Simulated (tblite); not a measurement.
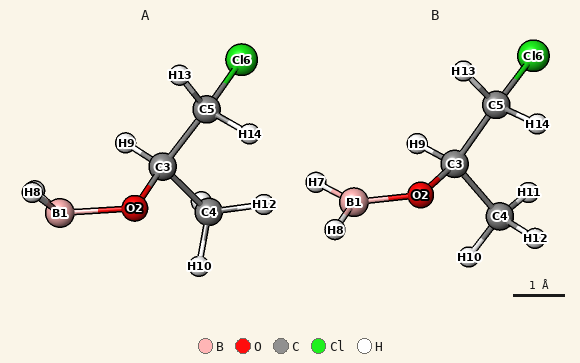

Two geometries of C₃H₈BClO, drawn at one scale. One is the start of a relaxation, the other its converged end. Style: ball-and-stick. Shown at a tilt.

Method: tblite 0.8.0, GFN2-xTB geometry optimisation, gas phase. 

> Which of the two is the end point?

Structure B is the relaxed one. After 96 geometry steps the energy has fallen by 137.6 kJ/mol. H12 moves most after the best rigid fit: 0.90 Å. Largest moves by element: H 0.90 Å, O 0.27 Å, B 0.26 Å, C 0.16 Å, Cl 0.13 Å. Some distances before and after: B1–O2 1.475 → 1.323 Å, C4–H11 1.133 → 1.086 Å, B1–H8 1.208 → 1.171 Å, O2–C3 1.377 → 1.413 Å. Among the angles between lasting bonds that change: B1–O2–C3 114.0° → 124.9°, H7–B1–H8 112.4° → 122.3°, O2–C3–C5 114.5° → 106.8°. Among other motions, groups turn about C3–C4 by about 45°.

The GFN2-xTB geometry optimisation behind this (14 atoms in its input) took 1.7 s of wall time on one thread of Intel Xeon at 2.5 GHz, with a peak memory of 0.18 GiB. The host was shared, so the time is rough.
